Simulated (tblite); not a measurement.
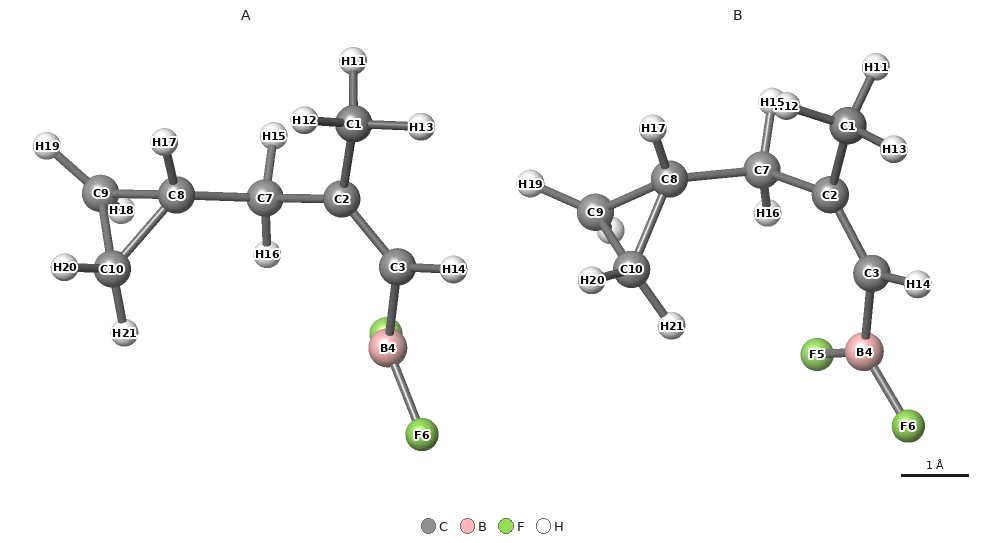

Two geometries of C$_{7}$H$_{11}$BF$_{2}$, drawn at one scale. One is the start of a relaxation, the other its converged end. Style: ball-and-stick. Shown at a tilt.

The calculation used GFN2-xTB geometry optimisation, gas phase (tblite 0.8.0). 

### Which one is relaxed?

Structure B is the relaxed one. F5 moves most after the best rigid fit: 1.01 Å. By element the largest moves are F 1.01 Å, H 0.89 Å, C 0.44 Å, B 0.24 Å. Some distances before and after: B4–F6 1.461 → 1.326 Å, B4–F5 1.446 → 1.327 Å, C3–B4 1.585 → 1.536 Å, C8–H17 1.130 → 1.083 Å. Among the angles between lasting bonds that change: C9–C8–H17 108.8° → 116.7°, C2–C3–B4 121.8° → 129.4°, C7–C8–C9 112.6° → 119.7°. Among other motions, torsion angles change about C7–C8 by about 30°. The energy falls by 123.0 kJ/mol in 158 geometry steps.

Cost: the GFN2-xTB geometry optimisation behind this (21 atoms in its input) took 1.2 s of wall time on one thread of Arm Neoverse V1, with a peak memory of 0.18 GiB. The host was shared, so the time is rough.
